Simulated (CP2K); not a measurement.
# Bond angles in 70SiO₂–30Al₂O₃ (mol %) glass

A 70SiO₂–30Al₂O₃ (mol %) glass at 2.55 g/cm³. The cell comes from a melt at 4000 K, run with the pair potential of Pedone and co-workers (2006) and cooled to 300 K at 60 K/ps. After that cell and atoms were relaxed with PBE in CP2K.

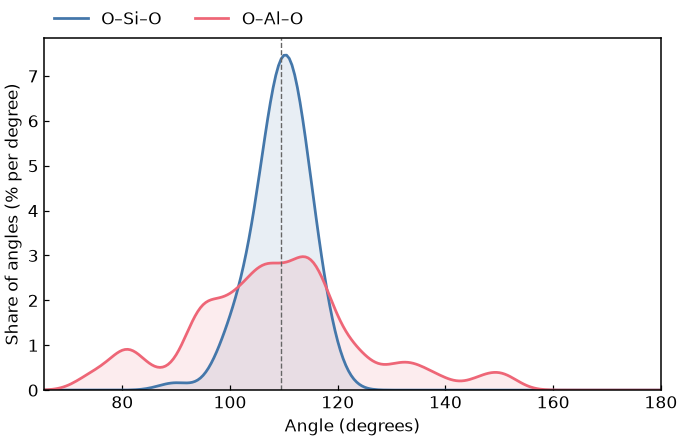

The O–Si–O angles average 109.4° with a standard deviation of 5.0°; every Si atom has four neighbours, and a regular tetrahedron has 109.5° (dashed). The O–Al–O angles average 108.2° with a standard deviation of 16.0°; 10 of the 12 Al atoms have four neighbours and 2 five, counted to 2.5 Å. The curves are smoothed by 3°.

Unless a measurement is named, the values are calculated.

The run (CP2K, relaxation, PBE, Al6Si7O23, 72 atoms, k-mesh 1×1×1, basis DZVP-MOLOPT-SR-GTH) took 12 min on 8 MPI ranks of AMD EPYC 7R32 (Zen 2), shared host.
